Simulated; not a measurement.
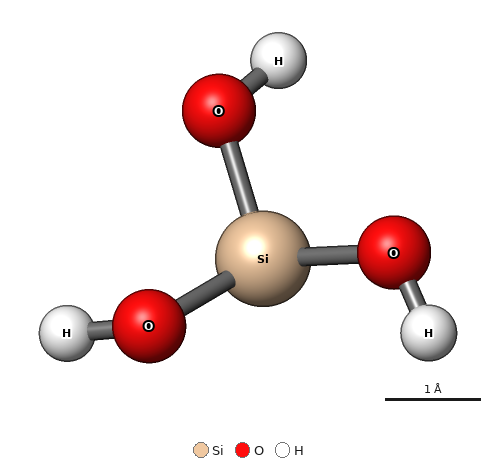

The structure as given in the input (ball-and-stick view, seen at a tilt).

## Single-point calculation, with input and output: SiH₃O₃

The run: single-point calculation of SiH₃O₃, multiplicity 2. Method and program: wB97M-V/def2-SVP, UKS.

The geometry was optimised with wB97X-V/def2-SVP.

## Input file
```yaml
crystal:
  periodic: [false, false, false]
  atoms:
    - {symbol: Si, position_ang: [-0.147354, 0.007947, 0.010560]}
    - {symbol: O, position_ang: [1.085526, -0.056796, 1.123928]}
    - {symbol: O, position_ang: [0.151893, 1.280630, -1.016225]}
    - {symbol: O, position_ang: [-0.112043, -1.394048, -0.882142]}
    - {symbol: H, position_ang: [1.185142, 0.715536, 1.692403]}
    - {symbol: H, position_ang: [-0.486190, 1.411577, -1.727044]}
    - {symbol: H, position_ang: [-0.259473, -2.212546, -0.394480]}
basis:
  gaussian: {orbitals: def2-SVP}
magnetization: {spin_polarized: true, initial_magnetization: 1}
hamiltonian: {xc: {name: wB97M-V}}
```

Machine: 1 thread of Arm Neoverse V2, 24 GiB of memory available, shared host.

Launch command:
```bash
dft run in.yaml --threads 1 --pin off --max-ram 3480MiB --events-out events.jsonl --progress --plain --runs-dir runs
```

## The program's output
```
Functional definition: wB97M-V
  name "wB97M-V"
  parameter omega = 0.3/bohr
  parameter cx = 0.15
  parameter cx01 = 1.007
  parameter cx10 = 0.259
  parameter css00 = 0.443
  parameter css04 = -1.437
  parameter css10 = -4.535
  parameter css20 = -3.390
  parameter css43 = 4.278
  parameter cos00 = 1.000
  parameter cos10 = 1.358
  parameter cos20 = 2.924
  parameter cos21 = -8.812
  parameter cos60 = -1.390
  parameter cos61 = 9.142
  parameter b = 6.0
  parameter c = 0.01
  gx(w, u) = 1 - cx + cx01*u + cx10*w
  gss(w, u) = css00 + css04*u^4 + css10*w + css20*w^2 + css43*w^4*u^3
  gos(w, u) = cos00 + cos10*w + (cos20 + cos21*u)*w^2 + (cos60 + cos61*u)*w^6
  exchange = spin_sum(e_x_unif_sr(omega)*gx(b97_w, b97_u_x)) + cx*exact_x_sr(omega) + exact_x_lr(omega)
  correlation = spin_sum(e_c_pw_mod_same_spin*gss(b97_w, b97_u_same))
      + integral(e_c_pw_mod_opposite_spin*gos(b97_w_opposite, b97_u_opposite)) + vv10(b, c)
709 factors; integrals over basis functions are off by at most 6.2e-4 eV
198 factors; integrals over basis functions are off by at most 8.2e-6 eV
mean field evaluation 1: about -14051.7533 eV, gradient 4.7e1 eV
mean field evaluation 2: about -14050.9153 eV, gradient 5.1e1 eV
mean field evaluation 4: about -14059.7889 eV, gradient 5.1e-1 eV
mean field evaluation 8: about -14059.8506 eV, gradient 5.8e-2 eV
mean field evaluation 16: about -14059.8507 eV, gradient 1.3e-4 eV
mean field -14059.85071997 eV, -516.6899838496 hartree, gradient 3.0e-5 eV, S^2 0.751484; 0 other end points of the search recorded, 0 dependent functions left out
reference -14059.85075421 eV, -516.6899851082 hartree; 21, 20 occupied and 54, 55 virtual orbitals, 709 factors
Total energy: -14059.85075421 eV, -516.6899851082 hartree
```

## Summary

- outcome: converged
- total energy: −516.689985 hartree
- basis functions: 75
- ⟨S²⟩: 0.751
- SCF solution under orbital rotations: stable
- wall time: 11 s
- peak memory: 0.3 GiB
